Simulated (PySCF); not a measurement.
# Geometry relaxation, with input and output: CH₁₁SSi₄

The run: geometry relaxation of CH₁₁SSi₄, multiplicity 2, SMILES [SiH3]C[Si]([SiH3])S[SiH3]. Method and program: PBE0-D3(BJ)/def2-SVP geometry optimisation, gas phase (PySCF 2.14.0).

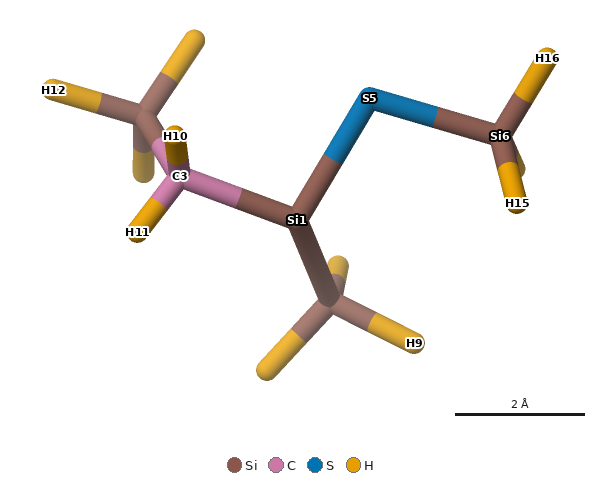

*The structure as given in the input (stick view, seen at a tilt; atoms are numbered from 1 in the order of the input).*

**Input file**
```
{"job": {"xc": "PBE0", "basis": "def2-SVP", "d3": "d3bj", "grid": 2, "kind": "geom", "shake": 0.01}, "charge": 0, "multiplicity": 2}
Si     0.112247     0.878462     0.415661
Si     1.256710    -0.699716     1.585428
C     -1.830847     0.894731     0.564281
Si    -2.622905    -0.769104     0.185468
S      0.331666     0.737866    -1.788620
Si     2.434468     0.686773    -2.096302
H      0.807787    -0.585894     2.973929
H      1.229385    -2.119303     1.244315
H      2.683435    -0.323612     1.578835
H     -2.230487     1.648695    -0.085225
H     -2.084393     1.196192     1.595808
H     -4.096729    -0.619946     0.382463
H     -2.175635    -1.757927     1.130202
H     -2.386100    -1.182230    -1.173627
H      3.035909     1.813313    -1.416009
H      2.573612     0.758955    -3.531608
H      2.952362    -0.557455    -1.544912
```

The first line tells a small driver script what to run in PySCF; the rest is the geometry in Å.

Machine: 1 CPU thread, shared host.

Command:
```bash
OMP_NUM_THREADS=1 python <driver script> task.json out
```

**Log**
```
step   0  E = -1599.69976009  max force = 0.028422
step   1  E = -1599.71166889  max force = 0.006837
step   2  E = -1599.71233473  max force = 0.002131
step   3  E = -1599.71251434  max force = 0.000638
step   4  E = -1599.71256903  max force = 0.000696
step   5  E = -1599.71260158  max force = 0.000462
step   6  E = -1599.71261115  max force = 0.000210
optimisation converged
```

**Trajectory as extended XYZ (Å, eV, eV/Å), 7 frames, from step=0 to step=6**
```
17
Properties=species:S:1:pos:R:3:forces:R:3 step=0 energy=-43530.04769
Si    0.1123    0.8785    0.4157   -1.3662   0.5721  -1.4615
Si    1.2567   -0.6997    1.5854    0.4939  -0.1391   0.3088
C    -1.8309    0.8947    0.5643    1.4454  -0.7059   0.8756
Si   -2.6229   -0.7691    0.1855   -0.8115   1.1304   0.3523
S     0.3317    0.7379   -1.7886   -0.5449   0.0721   0.7701
Si    2.4345    0.6868   -2.0963   -0.7063  -0.1467   0.4251
H     0.8078   -0.5859    2.9739   -0.2703   0.1049   0.6293
H     1.2294   -2.1193    1.2443   -0.2301  -0.6560  -0.3855
H     2.6834   -0.3236    1.5788    0.3866   0.2047  -0.0805
H    -2.2305    1.6487   -0.0852   -0.2706   0.7649  -0.7413
H    -2.0844    1.1962    1.5958   -0.0304  -0.0964   0.0132
H    -4.0967   -0.6200    0.3825   -0.1175  -0.0547  -0.0339
H    -2.1756   -1.7579    1.1302    0.4828  -0.8235   0.6708
H    -2.3861   -1.1822   -1.1736    0.2743  -0.3313  -0.9487
H     3.0359    1.8133   -1.4160    0.5450   0.6907   0.3291
H     2.5736    0.7590   -3.5316    0.2736   0.0256  -0.8975
H     2.9524   -0.5575   -1.5449    0.4463  -0.6118   0.1747
17
Properties=species:S:1:pos:R:3:forces:R:3 step=1 energy=-43530.37174
Si    0.0642    0.9244    0.3183   -0.3516   0.1898  -0.2071
Si    1.2170   -0.6826    1.5307    0.2152  -0.0714   0.1702
C    -1.8141    0.8972    0.5632    0.2007   0.0294   0.0563
Si   -2.6268   -0.7769    0.2552   -0.2275   0.2474   0.0315
S     0.3093    0.7414   -1.8186    0.0009  -0.0092  -0.0212
Si    2.4484    0.6842   -2.0406   -0.1647  -0.0339   0.0540
H     0.7594   -0.5648    2.9456   -0.0487  -0.0157   0.0939
H     1.0695   -2.0973    1.0822   -0.0569  -0.0759  -0.0736
H     2.6645   -0.3227    1.4883    0.0778  -0.0183  -0.0106
H    -2.2556    1.6550   -0.1051   -0.0229  -0.0029  -0.0265
H    -2.0379    1.2095    1.5975    0.0103  -0.0029   0.0260
H    -4.1017   -0.6760    0.4867   -0.0226  -0.0104  -0.0054
H    -2.0896   -1.7800    1.2070    0.1424  -0.1589   0.1063
H    -2.3963   -1.2191   -1.1402    0.0727  -0.0934  -0.1583
H     3.0894    1.8411   -1.3675    0.0670   0.1220   0.0691
H     2.6781    0.7386   -3.5033    0.0659  -0.0008  -0.1375
H     3.0122   -0.5726   -1.4793    0.0421  -0.0951   0.0328
17
Properties=species:S:1:pos:R:3:forces:R:3 step=2 energy=-43530.38986
Si    0.0457    0.9499    0.3000   -0.0737   0.0886  -0.0845
Si    1.2203   -0.6699    1.5139    0.1096  -0.0360   0.1024
C    -1.8210    0.9106    0.5634    0.0189   0.0095   0.0403
Si   -2.6166   -0.7741    0.2587   -0.0727   0.0281   0.0101
S     0.2937    0.7626   -1.8365    0.0108  -0.0143  -0.0314
Si    2.4354    0.6712   -2.0217   -0.0259  -0.0053   0.0202
H     0.7640   -0.5683    2.9365   -0.0065  -0.0140  -0.0082
H     1.0480   -2.0797    1.0413   -0.0263   0.0117  -0.0289
H     2.6758   -0.3269    1.4633   -0.0121  -0.0203   0.0013
H    -2.2792    1.6630   -0.1009   -0.0106  -0.0029  -0.0022
H    -2.0351    1.2186    1.6017    0.0067  -0.0063  -0.0013
H    -4.0926   -0.7087    0.5041    0.0136  -0.0045  -0.0054
H    -2.0320   -1.7750    1.2032    0.0276  -0.0159  -0.0113
H    -2.3797   -1.2181   -1.1455    0.0206  -0.0179   0.0025
H     3.0848    1.8224   -1.3290    0.0020   0.0035   0.0021
H     2.7094    0.7217   -3.4848    0.0189  -0.0009   0.0015
H     2.9691   -0.6000   -1.4479   -0.0008  -0.0031  -0.0071
17
Properties=species:S:1:pos:R:3:forces:R:3 step=3 energy=-43530.39475
Si    0.0323    0.9815    0.2840    0.0267   0.0301  -0.0114
Si    1.2227   -0.6494    1.4927    0.0098  -0.0028   0.0246
C    -1.8300    0.9215    0.5655   -0.0328  -0.0134   0.0097
Si   -2.6028   -0.7755    0.2634    0.0258  -0.0303  -0.0012
S     0.2836    0.7911   -1.8534    0.0023  -0.0132  -0.0165
Si    2.4253    0.6528   -2.0010    0.0168  -0.0008   0.0036
H     0.7635   -0.5716    2.9162    0.0020  -0.0056  -0.0171
H     1.0317   -2.0472    0.9898   -0.0045   0.0193  -0.0103
H     2.6806   -0.3196    1.4433   -0.0121  -0.0058   0.0077
H    -2.3076    1.6684   -0.0918   -0.0010  -0.0005   0.0071
H    -2.0357    1.2224    1.6075    0.0063   0.0000  -0.0018
H    -4.0764   -0.7454    0.5233    0.0027   0.0029   0.0008
H    -1.9779   -1.7699    1.1932   -0.0168   0.0175  -0.0209
H    -2.3637   -1.2150   -1.1438   -0.0043   0.0067   0.0236
H     3.0874    1.7835   -1.2837   -0.0107  -0.0165  -0.0072
H     2.7393    0.7078   -3.4572   -0.0028   0.0026   0.0194
H     2.9178   -0.6362   -1.4280   -0.0074   0.0099  -0.0101
17
Properties=species:S:1:pos:R:3:forces:R:3 step=4 energy=-43530.39624
Si    0.0260    1.0065    0.2780    0.0358   0.0092   0.0044
Si    1.2224   -0.6303    1.4802   -0.0209   0.0091  -0.0077
C    -1.8350    0.9266    0.5682   -0.0228  -0.0174  -0.0002
Si   -2.5888   -0.7792    0.2648    0.0331  -0.0216  -0.0057
S     0.2786    0.8162   -1.8604   -0.0031  -0.0093  -0.0010
Si    2.4182    0.6363   -1.9897    0.0149  -0.0032  -0.0043
H     0.7541   -0.5741    2.9009    0.0003  -0.0017  -0.0071
H     1.0288   -2.0181    0.9522    0.0053   0.0083  -0.0036
H     2.6803   -0.3027    1.4423   -0.0027   0.0008   0.0078
H    -2.3256    1.6701   -0.0830   -0.0009   0.0003   0.0059
H    -2.0366    1.2212    1.6127    0.0033   0.0016   0.0003
H    -4.0608   -0.7690    0.5333   -0.0012   0.0027   0.0020
H    -1.9446   -1.7694    1.1847   -0.0174   0.0133  -0.0063
H    -2.3506   -1.2118   -1.1441   -0.0084   0.0085   0.0119
H     3.0949    1.7421   -1.2486   -0.0065  -0.0095  -0.0017
H     2.7516    0.7056   -3.4404   -0.0049   0.0042   0.0095
H     2.8771   -0.6709   -1.4312   -0.0039   0.0048  -0.0040
17
Properties=species:S:1:pos:R:3:forces:R:3 step=5 energy=-43530.39712
Si    0.0219    1.0307    0.2757    0.0170  -0.0027   0.0040
Si    1.2223   -0.6095    1.4704   -0.0238   0.0099  -0.0174
C    -1.8385    0.9292    0.5714    0.0027  -0.0090  -0.0020
Si   -2.5748   -0.7834    0.2644    0.0135  -0.0019  -0.0056
S     0.2752    0.8419   -1.8637   -0.0057  -0.0043   0.0081
Si    2.4112    0.6180   -1.9818    0.0041  -0.0039  -0.0074
H     0.7390   -0.5777    2.8863   -0.0025  -0.0002   0.0018
H     1.0380   -1.9878    0.9164    0.0090  -0.0027   0.0008
H     2.6788   -0.2762    1.4524    0.0036   0.0036   0.0046
H    -2.3409    1.6702   -0.0737   -0.0022   0.0010   0.0022
H    -2.0376    1.2174    1.6182   -0.0004   0.0009   0.0013
H    -4.0456   -0.7878    0.5397   -0.0023   0.0005   0.0011
H    -1.9187   -1.7709    1.1770   -0.0059   0.0021   0.0063
H    -2.3393   -1.2078   -1.1465   -0.0051   0.0040  -0.0019
H     3.1046    1.6928   -1.2122   -0.0003  -0.0003   0.0035
H     2.7587    0.7101   -3.4273   -0.0019   0.0038  -0.0009
H     2.8359   -0.7100   -1.4470    0.0001  -0.0009   0.0017
17
Properties=species:S:1:pos:R:3:forces:R:3 step=6 energy=-43530.39738
Si    0.0216    1.0371    0.2758    0.0027  -0.0031  -0.0024
Si    1.2226   -0.6021    1.4687   -0.0105   0.0037  -0.0086
C    -1.8387    0.9288    0.5724    0.0108   0.0005   0.0003
Si   -2.5714   -0.7847    0.2636   -0.0015   0.0047  -0.0024
S     0.2747    0.8487   -1.8635   -0.0050  -0.0025   0.0057
Si    2.4093    0.6112   -1.9814   -0.0014  -0.0016  -0.0038
H     0.7297   -0.5805    2.8815   -0.0031  -0.0007   0.0028
H     1.0501   -1.9784    0.9059    0.0062  -0.0040   0.0010
H     2.6776   -0.2614    1.4632    0.0029   0.0027   0.0020
H    -2.3443    1.6695   -0.0704   -0.0022   0.0010   0.0004
H    -2.0373    1.2149    1.6199   -0.0013  -0.0005   0.0010
H    -4.0420   -0.7905    0.5406   -0.0011  -0.0006  -0.0001
H    -1.9151   -1.7722    1.1754    0.0014  -0.0023   0.0059
H    -2.3382   -1.2062   -1.1483   -0.0009   0.0003  -0.0044
H     3.1081    1.6734   -1.1996    0.0016   0.0022   0.0034
H     2.7592    0.7162   -3.4253    0.0004   0.0019  -0.0028
H     2.8239   -0.7248   -1.4590    0.0011  -0.0018   0.0020
```

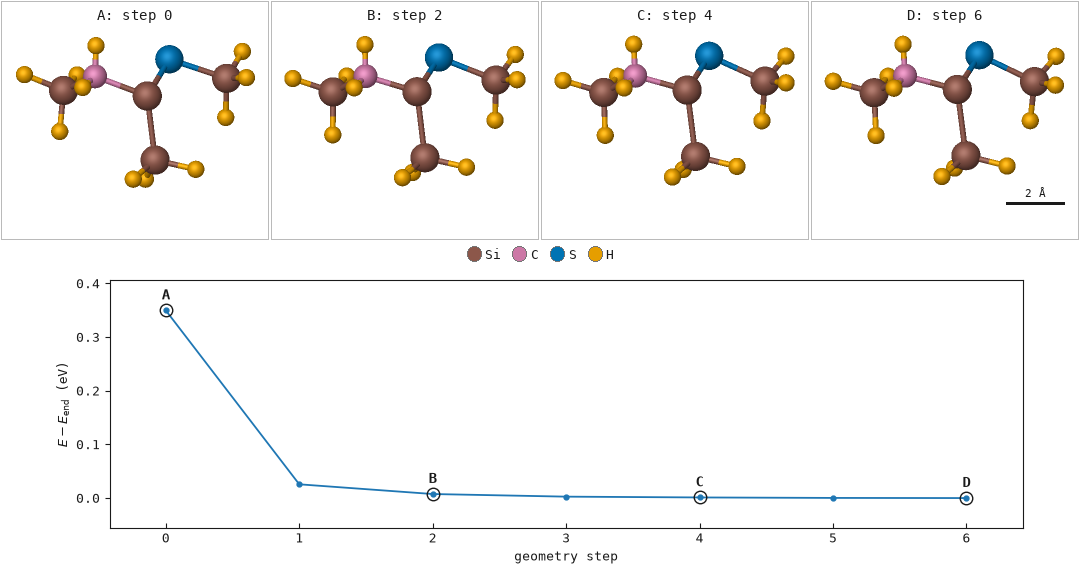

*Frames of the relaxation (ball-and-stick view, seen at a tilt) above the curves, on which the letters mark them (steps are counted from 0).*

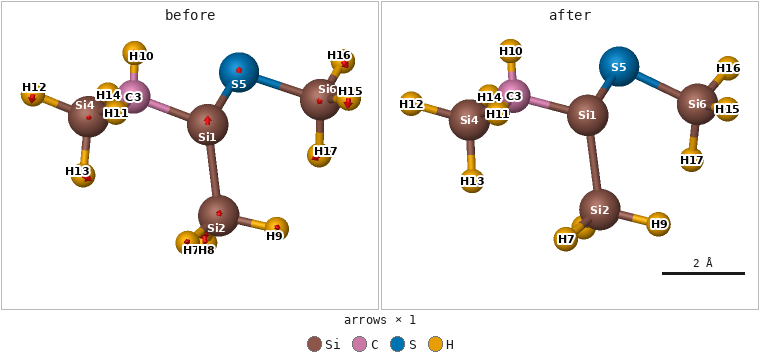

*Before (left) and after (right) the relaxation, at one scale (ball-and-stick view, seen at a tilt). The red arrows give the displacements, at true length.*

Over 6 geometry steps the energy falls by 0.350 eV. The largest force component goes from 1.5 to 0.011 eV/Å. H8 moves most after the best rigid fit: 0.41 Å. By element the largest moves are H 0.41 Å, Si 0.23 Å, S 0.15 Å, C 0.04 Å. Distances before and after: Si1–Si2 2.274 → 2.356 Å, Si1–C3 1.949 → 1.887 Å, Si1–S5 2.220 → 2.162 Å, Si4–H13 1.439 → 1.496 Å. Among the angles that change: Si1–Si2–H8 123.0° → 113.0°, Si2–Si1–C3 117.9° → 112.5°, C3–Si1–S5 100.1° → 105.4°. (Atoms are counted from 1 in the order of the input.)

**Summary**

- outcome: converged
- total energy: −1599.712611 hartree
- ⟨S²⟩: 0.753
- dipole moment: 0.85 D
- point group: C1
- wall time: 5.1 min
- peak memory: 0.88 GiB

Hardware: one thread of Arm Neoverse N1. The machine was shared with other jobs.
